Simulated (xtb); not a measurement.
**A workflow on C3H7Cl (1-chloropropane)**

We compute a structure relaxation (GFN2-xTB), then the harmonic vibrations of C3H7Cl (1-chloropropane). 

Program for the calculation: xtb 6.7.1.

2 further runs of the same task are left out: 2 set aside as unsound or not needed.

### Step 1. The molecule

The species is C3H7Cl (11 atoms), meant as a singlet with charge 0. As SMILES, `CCCCl`. Geometry: relaxed at PBE0-D4/def2-TZVP. This is one conformer, not always the lowest. The run starts from this shape.

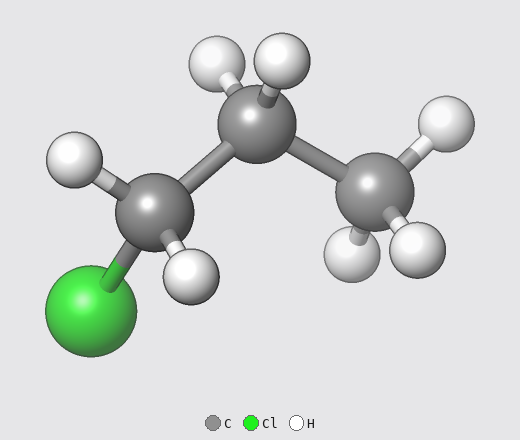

Viewed from a chosen angle; carbon grey, chlorine green, hydrogen white.

### Step 2. A structure relaxation at GFN2-xTB (ALPB ch2cl2) (run 1)

Input file detailed.inp:

```
$chrg 0
$spin 0
$end
```

Input file mol.xyz:

```xyz
11
start
C     -0.81140     1.00400     0.04260
C     -0.13630    -0.24680     0.57360
C      0.97320    -0.76810    -0.31050
Cl     0.36770    -1.31970    -1.90180
H     -1.27580     0.81600    -0.92700
H     -1.58800     1.34930     0.72770
H     -0.09050     1.81670    -0.08320
H     -0.87210    -1.04180     0.72660
H      0.31090    -0.04250     1.55400
H      1.47150    -1.62720     0.13670
H      1.71600     0.00320    -0.51810
```

Run with:

```
xtb mol.xyz --input detailed.inp --alpb ch2cl2 --cma --gfn2 --opt vtight --parallel 1 > mol.out
```

What it wrote:

```text
* xtb version 6.7.1
[...]
      * Solvation model:               ALPB
        Solvent                        ch2cl2
[...]
        Solvent mass                       8.4930E+01 g/mol
[...]
          :  # basis functions                  29          :
[...]
          :  # electrons                        26          :
[...]
          :  Hamiltonian                  GFN2-xTB          :
[...]
          :  net charge                          0          :
          :  unpaired electrons                  0          :
[...]
   *** convergence criteria satisfied after 11 iterations ***
[...]
   *** GEOMETRY OPTIMIZATION CONVERGED AFTER 10 ITERATIONS ***
[...]
   *** convergence criteria satisfied after 3 iterations ***
[...]
         ::                     SUMMARY                     ::
         :::::::::::::::::::::::::::::::::::::::::::::::::::::
         :: total energy             -14.549549679100 Eh    ::
         :: total w/o Gsasa/hb       -14.544322141640 Eh    ::
         :: gradient norm              0.000042619044 Eh/a0 ::
         :: HOMO-LUMO gap              6.947186654317 eV    ::
         ::.................................................::
         :: SCC energy               -14.699668200378 Eh    ::
         :: -> isotropic ES            0.008708011827 Eh    ::
         :: -> anisotropic ES          0.001363899723 Eh    ::
         :: -> anisotropic XC          0.007634650512 Eh    ::
         :: -> dispersion             -0.005369544025 Eh    ::
         :: -> Gsolv                  -0.007168349679 Eh    ::
         ::    -> Gelec               -0.001940812219 Eh    ::
         ::    -> Gsasa               -0.009376234821 Eh    ::
         ::    -> Ghb                  0.000000000000 Eh    ::
         ::    -> Gshift               0.004148697361 Eh    ::
[...]
        13        2.0000           -0.4127827             -11.2324 (HOMO)
        14                         -0.1574782              -4.2852 (LUMO)
[...]
     #   Z          covCN         q      C6AA      α(0)
     1   6 C        3.752    -0.106    22.589     6.778
     2   6 C        3.823    -0.057    21.585     6.611
     3   6 C        3.713     0.033    20.140     6.412
     4  17 Cl       0.911    -0.245   106.897    15.817
     5   1 H        0.925     0.046     2.368     2.406
     6   1 H        0.925     0.044     2.397     2.421
     7   1 H        0.925     0.042     2.423     2.434
     8   1 H        0.924     0.053     2.281     2.362
     9   1 H        0.924     0.054     2.273     2.358
    10   1 H        0.925     0.066     2.131     2.283
    11   1 H        0.925     0.070     2.086     2.259
[...]
     #   Z sym  total        # sym  WBO       # sym  WBO       # sym  WBO
 ---------------------------------------------------------------------------
     1   6 C    3.995 --     2 C    1.020     7 H    0.987     6 H    0.987
                             5 H    0.986
     2   6 C    3.993 --     1 C    1.020     3 C    1.018     8 H    0.975
                             9 H    0.967
     3   6 C    3.924 --     2 C    1.018    10 H    0.979    11 H    0.978
                             4 Cl   0.930
     4  17 Cl   0.974 --     3 C    0.930
     5   1 H    0.998 --     1 C    0.986
     6   1 H    0.998 --     1 C    0.987
     7   1 H    0.998 --     1 C    0.987
     8   1 H    0.997 --     2 C    0.975
     9   1 H    0.997 --     2 C    0.967
    10   1 H    0.996 --     3 C    0.979
[...]
molecular dipole:
                 x           y           z       tot (Debye)
 q only:       -0.916       0.468      -0.119
   full:       -0.805       0.488      -0.133       2.418
molecular quadrupole (traceless):
[...]
          | TOTAL ENERGY              -14.549549679100 Eh   |
          | GRADIENT NORM               0.000042619044 Eh/α |
          | HOMO-LUMO GAP               6.947186654317 eV   |
           -------------------------------------------------
[...]
```

Standard error:

```text
normal termination of xtb
```

Wall time 0.1 s (1 thread of Intel Xeon Platinum 8259CL at 2.50GHz (Skylake/Cascade Lake), shared host).

Step by step:

| step | energy from the first frame kept (eV) |
| --- | --- |
| 0 | 0.0000 |
| 1 | -0.0069 |
| 2 | -0.0080 |
| 3 | -0.0082 |
| 4 | -0.0082 |
| 5 | -0.0083 |
| 6 | -0.0083 |
| 7 | -0.0083 |
| 8 | -0.0083 |
| 9 | -0.0083 |

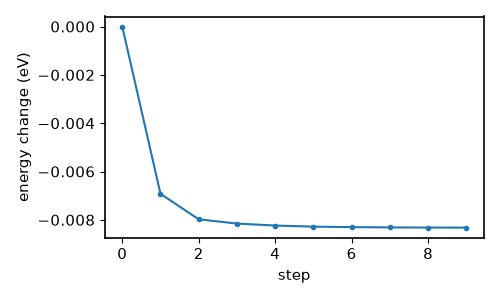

Energy along the run.

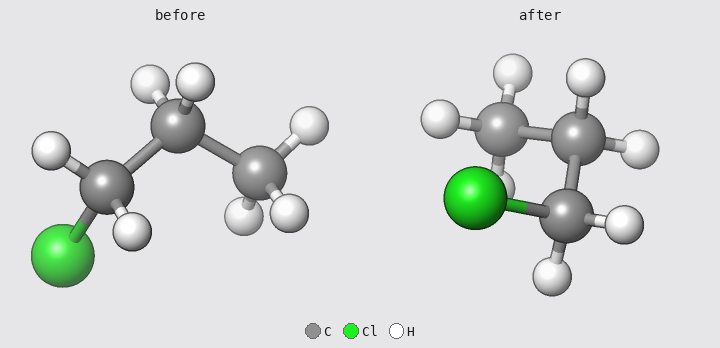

Before and after, at one scale.

After the run. Bond lengths: C1–C2 1.524 Å, C2–C3 1.520 Å, C3–Cl4 1.796 Å, C1–H5 1.088 Å, C1–H6 1.087 Å, C1–H7 1.088 Å, C2–H8 1.092 Å, C2–H9 1.093 Å, C3–H10 1.090 Å, C3–H11 1.090 Å. Some angles: C1–C2–C3 112.6°, C2–C3–Cl4 111.3°, C1–C2–H8 109.8°, C1–C2–H9 109.6°, C3–C2–H8 109.3°, C3–C2–H9 107.4°, C2–C1–H5 110.4°, C2–C1–H6 110.3°, C2–C1–H7 110.6°, C2–C3–H10 111.5°.

### Step 3. The harmonic vibrations at GFN2-xTB (ALPB ch2cl2) (run 2)

Input file .CHRG:

```
0
```

Input file .UHF:

```
0
```

Input file geom.xyz:

```xyz
11

C     -0.549547    -0.998718    -0.081850
C     -0.048143     0.335890     0.457503
C      1.205406     0.818460    -0.252971
Cl     2.603879    -0.254774     0.088772
H      0.210200    -1.767252     0.040600
H     -1.442965    -1.309895     0.453833
H     -0.790736    -0.917451    -1.139687
H      0.153222     0.249882     1.527178
H     -0.816872     1.100331     0.318863
H      1.499133     1.811668     0.085666
H      1.076976     0.815841    -1.335172
```

Run with:

```
xtb geom.xyz --cma --alpb ch2cl2 --hess --gfn 2 | tee geom.out
```

What it wrote, cut to the lines that bear on the results:

```text
* xtb version 6.7.1
[...]
      * Solvation model:               ALPB
        Solvent                        ch2cl2
[...]
        Solvent mass                       8.4930E+01 g/mol
[...]
          :  # basis functions                  29          :
[...]
          :  # electrons                        26          :
[...]
          :  Hamiltonian                  GFN2-xTB          :
[...]
          :  net charge                          0          :
          :  unpaired electrons                  0          :
[...]
   *** convergence criteria satisfied after 11 iterations ***
[...]
         ::                     SUMMARY                     ::
         :::::::::::::::::::::::::::::::::::::::::::::::::::::
         :: total energy             -14.549548954640 Eh    ::
         :: total w/o Gsasa/hb       -14.544322141727 Eh    ::
         :: gradient norm              0.000043636841 Eh/a0 ::
         :: HOMO-LUMO gap              6.947201392985 eV    ::
         ::.................................................::
         :: SCC energy               -14.699667457726 Eh    ::
         :: -> isotropic ES            0.008707861590 Eh    ::
         :: -> anisotropic ES          0.001363648781 Eh    ::
         :: -> anisotropic XC          0.007634610458 Eh    ::
         :: -> dispersion             -0.005369528914 Eh    ::
         :: -> Gsolv                  -0.007167547997 Eh    ::
         ::    -> Gelec               -0.001940735084 Eh    ::
         ::    -> Gsasa               -0.009375510274 Eh    ::
         ::    -> Ghb                  0.000000000000 Eh    ::
         ::    -> Gshift               0.004148697361 Eh    ::
[...]
        13        2.0000           -0.4127828             -11.2324 (HOMO)
        14                         -0.1574786              -4.2852 (LUMO)
[...]
molecular dipole:
                 x           y           z       tot (Debye)
 q only:       -0.918      -0.469       0.099
   full:       -0.808      -0.489       0.114       2.418
molecular quadrupole (traceless):
[...]
          | TOTAL ENERGY              -14.549548954584 Eh   |
          | TOTAL ENTHALPY            -14.450034207771 Eh   |
          | TOTAL FREE ENERGY         -14.484847380376 Eh   |
          | GRADIENT NORM               0.000042973001 Eh/α |
[...]
```

Standard error:

```text
normal termination of xtb
```

It also wrote vibspectrum:

```text
$vibrational spectrum
#  mode     symmetry     wave number   IR intensity    selection rules
#                         cm**(-1)      (km*mol⁻¹)        IR
     1                      -0.00         0.00000          -
     2                      -0.00         0.00000          -
     3                       0.00         0.00000          -
     4                       0.00         0.00000          -
     5                       0.00         0.00000          -
     6                       0.00         0.00000          -
     7        a            118.96         1.06078         YES
     8        a            204.07         1.07684         YES
     9        a            286.92         0.59134         YES
    10        a            415.44         0.68854         YES
    11        a            653.49         4.73983         YES
    12        a            817.29        11.67930         YES
    13        a            878.55         2.32605         YES
    14        a            934.96         5.77501         YES
    15        a           1066.62         0.40711         YES
    16        a           1074.56         3.48938         YES
    17        a           1115.15         1.43702         YES
    18        a           1193.69         1.91399         YES
    19        a           1237.11         5.77616         YES
    20        a           1263.31        20.21063         YES
    21        a           1336.71         1.22115         YES
    22        a           1413.52         7.32386         YES
    23        a           1430.99         1.60426         YES
    24        a           1470.06         2.40433         YES
    25        a           1495.86         3.52439         YES
    26        a           1499.30         3.13144         YES
    27        a           2967.03        27.62091         YES
    28        a           2979.94         0.26242         YES
    29        a           2983.64        11.16235         YES
    30        a           2990.71        23.60582         YES
    31        a           3032.66        42.70238         YES
    32        a           3039.32        49.97783         YES
    33        a           3044.45        22.00282         YES
$end
```

It took 0.68 s on 1 thread of Intel Xeon Platinum 8259CL at 2.50GHz (Skylake/Cascade Lake), shared host.

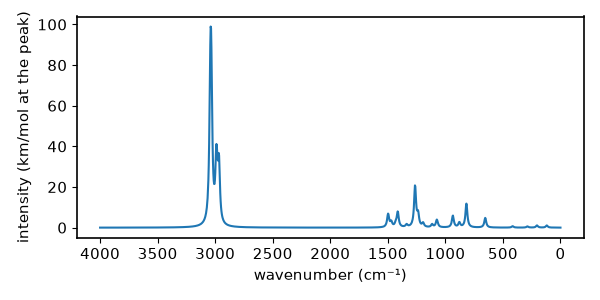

Harmonic infrared spectrum, unscaled, lines broadened by 10 cm⁻¹.

### Step 4. Results

| quantity | value |
| --- | --- |
| run 1, GFN2-xTB: total energy at the end | -14.54955 Eh |
| run 1, GFN2-xTB: dipole moment | 2.42 D |
| run 1, GFN2-xTB: HOMO energy | -11.23 eV |
| run 1, GFN2-xTB: LUMO energy | -4.29 eV |
| run 1, GFN2-xTB: HOMO–LUMO gap | 6.95 eV |
| run 1, GFN2-xTB: dispersion energy | -14.10 kJ/mol |
| run 1, GFN2-xTB: solvent term in the energy | -18.8 kJ/mol |
| run 1, GFN2-xTB: mean polarisability (D4 model) | 52.1 bohr³ |
| run 2, GFN2-xTB: lowest harmonic wavenumber | 119 cm⁻¹ |
| run 2, GFN2-xTB: highest harmonic wavenumber | 3044 cm⁻¹ |
| run 2, GFN2-xTB: zero-point energy | 244.9 kJ/mol |

What this shows: The optimisation (run 1, GFN2-xTB) took 10 steps and changed the energy by -0.008 eV. Mulliken charges (run 1, GFN2-xTB) run from -0.24 on Cl4 to +0.07 on H11. All 27 modes (run 2, GFN2-xTB) are real, so the shape is a minimum at this level.
